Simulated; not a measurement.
# What relaxation does to 71SiO₂–29B₂O₃ (mol %) glass

A 71SiO₂–29B₂O₃ (mol %) glass at 2.07 g/cm³. 100 atoms were held at 4000 K as a melt, then quenched to 300 K at 100 K/ps, with Guillot and Sator's pair potential (2007) with the boron terms of Wang and co-workers (2018). After that cell and atoms were relaxed with PBE, which took the density from 2.07 to 2.23 g/cm³. The plots compare the cell that the potential left with the relaxed one, as smoothed shares.

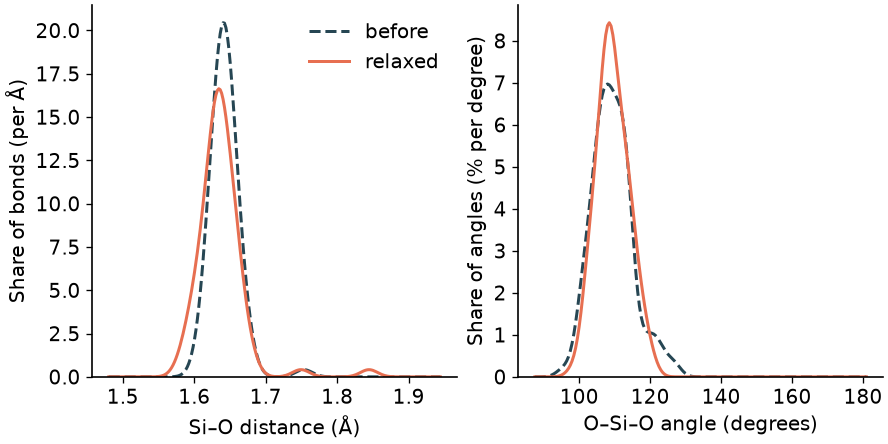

The mean Si–O bond goes from 1.643 to 1.637 Å, and its spread from 0.020 to 0.034 Å. The O–Si–O angles average 109.4° before and 109.4° after, with standard deviations of 5.7° and 4.4°. The relaxation frees 47 meV per atom. No Si atom changes its number of O neighbours.

Unless a measurement is named, the values are calculated.

Run times and hardware (PBE, Si5B4O16, 100 atoms, k-mesh 1×1×1, cutoff 420 eV), all on 4 threads of Arm Neoverse V1, shared host:

| run | wall time |
| --- | --- |
| SCF | 13 s |
| cell relaxation | 4.7 min |
